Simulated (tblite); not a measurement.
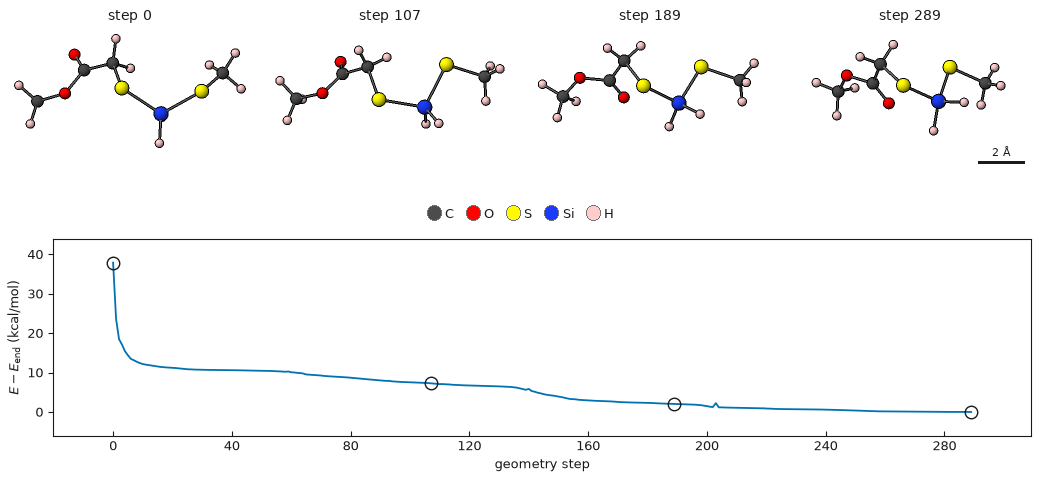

Frames of a relaxation of C4H10O2S2Si, marked on the history of the run. A ball-and-stick model, seen at a tilt.

Theory: tblite, GFN2-xTB geometry optimisation, gas phase. 

> What happens along the run?

An O atom moves most after the best rigid fit: 2.97 Å. By element the largest moves are O 2.97 Å, S 2.53 Å, H 2.33 Å, C 1.41 Å, Si 0.66 Å. Near-neighbour distances that change, for instance: O–Si 5.270 → 2.656 Å, C–O 1.307 → 1.206 Å, C–O 1.404 → 1.324 Å, C–H 1.163 → 1.092 Å. Bond angles that change, for instance: Si–S–C 113.3° → 98.2°, C–O–C 128.0° → 116.3°, O–C–C 122.9° → 112.0°. Among other motions, groups turn about C–S by about 155°, C–C by about 155°, C–O by about 105°. After 289 geometry steps the energy has fallen by 37.9 kcal/mol. From step 0 to 107: an S atom moves most (1.75 Å), energy −30.6 kcal/mol. From step 107 to 189: an O atom moves most (1.94 Å), energy −5.23 kcal/mol. From step 189 to 289: an H atom moves most (1.24 Å), energy −2.03 kcal/mol.

Time and hardware: the GFN2-xTB geometry optimisation behind this (19 atoms in its input) needed 5.3 s of wall time on one thread of Arm Neoverse N1, with a peak memory of 0.18 GiB. The host was shared with other jobs, which can slow a run.
